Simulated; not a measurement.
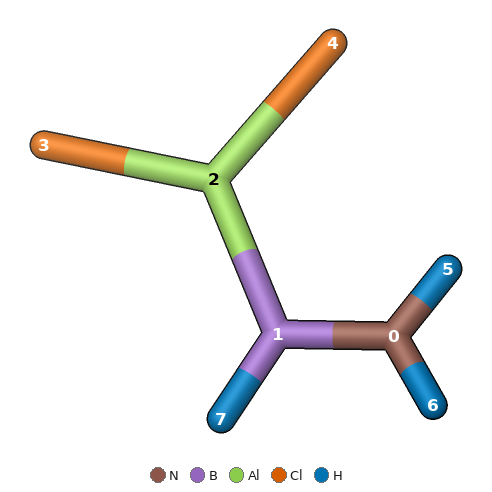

Starting geometry of the run. Atoms are numbered from 0, in the order of the input.

Input file:

```yaml
crystal:
  periodic: [false, false, false]
  atoms:
    - {symbol: N, position_ang: [0.624517, 0.164856, 1.360884]}
    - {symbol: B, position_ang: [0.727861, -0.444158, 0.122032]}
    - {symbol: Al, position_ang: [-0.795546, -0.004439, -1.279987]}
    - {symbol: Cl, position_ang: [-0.969136, -0.732137, -3.238423]}
    - {symbol: Cl, position_ang: [-2.325684, 1.313381, -0.663353]}
    - {symbol: H, position_ang: [-0.124283, 0.790164, 1.614538]}
    - {symbol: H, position_ang: [1.294548, 0.025537, 2.101855]}
    - {symbol: H, position_ang: [1.659824, -1.170405, -0.073544]}
basis:
  gaussian: {orbitals: def2-SVP}
hamiltonian: {xc: {name: revPBE}}
md: {timestep: 1 fs, n_steps: 30, ensemble: nvt_langevin, temperature: 1500, initial_velocities: maxwell_boltzmann, friction: 0.01, seed: 955}
```

Command:

```sh
dft run in.yaml --threads 2 --pin off --events-out ev --progress --plain --max-ram 4352MiB
```

Result (its end):

```
mean field -33843.15982934 eV, -1243.7131840104 hartree, gradient 2.1e-5 eV, S^2 0.000000; 1 other end points of the search recorded, 0 dependent functions left out
the calculation of the forces begins
reference -33843.15987795 eV, -1243.7131857970 hartree; 31, 31 occupied and 66, 66 virtual orbitals, 1083 factors
md step    30: t =    30.00 fs  T =   957.5 K  F+E_penalty+E_count = -33843.15982934 eV  E_kin = 0.990104 eV  (29 SCF iters)
Total energy: -33843.15987795 eV, -1243.7131857970 hartree
Atom 0 at     0.708124     0.389769     1.564369 Å, force     1.243374    -0.755482     0.236405 eV/Å
Atom 1 at     0.713903    -0.370170     0.398845 Å, force    -0.922448    -2.011897    -0.217481 eV/Å
Atom 2 at    -0.829956    -0.111974    -1.296510 Å, force     0.443380     0.192648     0.364029 eV/Å
Atom 3 at    -1.230387    -0.889819    -3.300119 Å, force     0.334873     0.104390     0.738343 eV/Å
Atom 4 at    -2.311053     1.365575    -0.767013 Å, force     0.040167    -0.074384    -0.007951 eV/Å
Atom 5 at     0.082075     1.094274     1.890571 Å, force    -0.529613     1.179495     0.027615 eV/Å
Atom 6 at     1.411058     0.081094     2.262094 Å, force    -0.683016     0.328420    -0.022420 eV/Å
Atom 7 at     1.269431    -1.497032     0.690190 Å, force     0.073282     1.036809    -1.118539 eV/Å
Dipole moment:     0.460899     0.072612     0.758508 e Å
```

Self-consistency was reached.

Cost: the calculation behind this (8 atoms in its input) took 48 s (wall time) on 2 threads of Arm Neoverse V2. The host was shared, and the program was a development build.
